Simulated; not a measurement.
# FeIrO₄: what the fields show

```yaml
crystal:
  lattice:
    - [3.64945, 0.00000, 0.00000]
    - [0.00000, 3.64945, 0.00000]
    - [0.00000, 0.00000, 5.99735]
  atoms:
    - { symbol: Fe, position: [0.00000, 0.00000, 0.00000] }
    - { symbol: Ir, position: [0.00000, 0.00000, 0.50000] }
    - { symbol: O, position: [0.50000, 0.00000, 0.00000] }
    - { symbol: O, position: [0.00000, 0.50000, 0.00000] }
    - { symbol: O, position: [0.50000, 0.00000, 0.50000] }
    - { symbol: O, position: [0.00000, 0.50000, 0.50000] }
```

Space group P4/mmm; a structure generated by program, which may or may not match a known phase; spin-polarised.

Level of theory: DFT PBE+D3(BJ), scalar-relativistic, plane waves, PAW.

The density is the valence pseudo-density of a PAW calculation; it isn't the true density close to the nuclei.

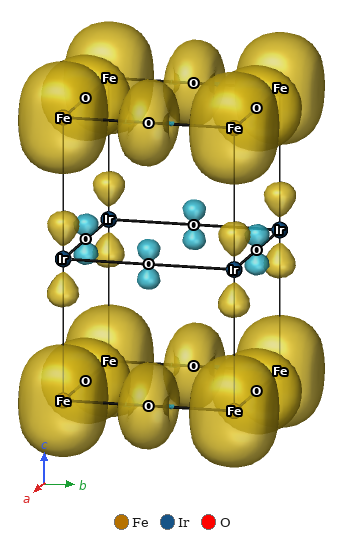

Figure 1. Isosurfaces of the magnetisation density (up minus down) at +0.05 (yellow) and −0.05 e/Å³ (cyan), seen slightly off an axis. Sticks mark near contacts.

Q: Describe the spin distribution.

A: The spin density sits on Fe: +2.6 μB in one cell of 6 atoms, with smaller moments on other sites: O (up to +0.46 μB): parallel moments (a ferromagnetic arrangement) in this solution. The cell of the calculation (6 atoms) carries 4.0 μB of net spin moment.

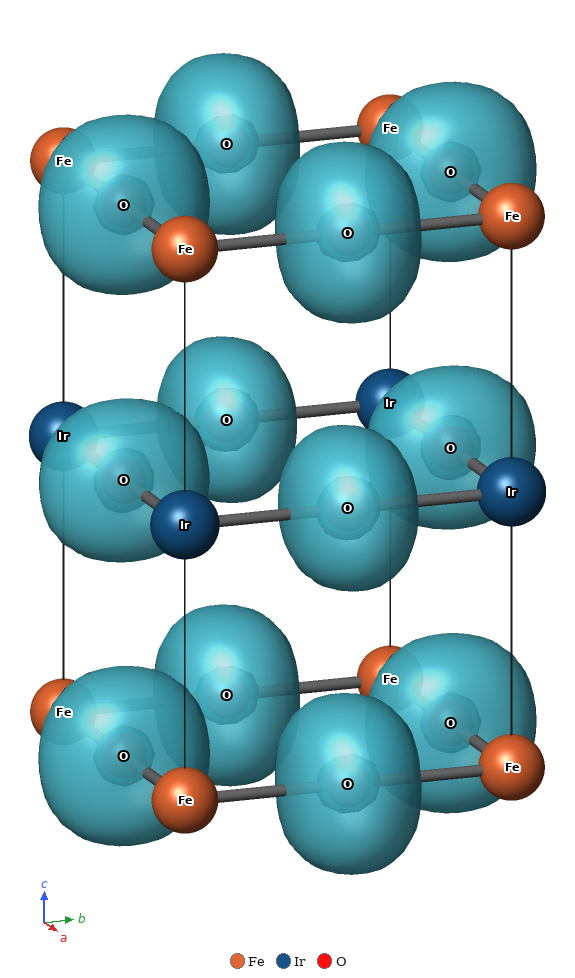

Figure 2. Isosurface of the electron localisation function at 0.65 (cyan), seen slightly off an axis. Only the valence region is drawn (cores and ρ < 0.01 e/Å³ removed). Sticks mark near contacts.

Q: Identify the bonds, lone pairs and shells in this picture.

A: The surface consists of four regions wrapped around O (the valence shell of each), counted in one cell of 6 atoms. Regions shared between cells count once. Along the contacts the grid gives the following. Fe–O (1.82 Å): the ELF peaks at about 0.80 in the valence shell of O, 0.6 Å from its nucleus, and is about 0.25 at the midpoint; no localised pair shows between them. Ir–O (1.82 Å): the ELF peaks at about 0.80 in the valence shell of O, 0.5 Å from its nucleus, and drops to about 0.20 between the two atoms: no localised pair shows between them.

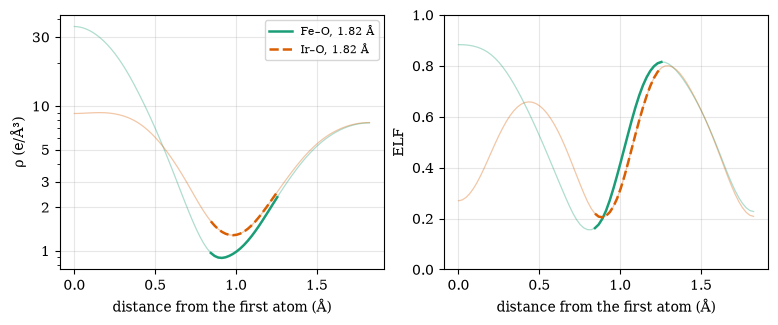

Figure 3. Valence electron density and ELF along straight lines between neighbouring atoms. Thin, pale parts lie inside the atomic spheres.

Q: What can be read from the curves?

A: Fe–O (1.82 Å): the density is about 0.89 e/Å³ at the midpoint; the ELF peaks at about 0.80 in the valence shell of O, 0.6 Å from its nucleus, and is about 0.25 at the midpoint; no shared electron pair shows on this line.
Ir–O (1.82 Å): the density is about 1.4 e/Å³ at the midpoint; the ELF peaks at about 0.80 in the valence shell of O, 0.5 Å from its nucleus, and drops to about 0.20 between the two atoms (no shared electron pair shows on this line).

Q: Metal or insulator at this level of theory?

A: It is gapless in this calculation (a metal or semimetal); semilocal functionals without U, or without the true magnetic order, often close the gap of such compounds.

Time and hardware: the PBE+D3(BJ) cell relaxation behind this (6 atoms in its input) took 7.3 min of wall time on one thread of Intel Xeon at 2.5 GHz (Skylake/Cascade Lake), with a peak memory of 0.68 GiB. The command was `dft run input.yaml --threads 1 --pin off --max-ram 2560MiB --backend cpu --events-out ev --progress --plain --runs-dir out`. The host was shared, and the program was a development build.
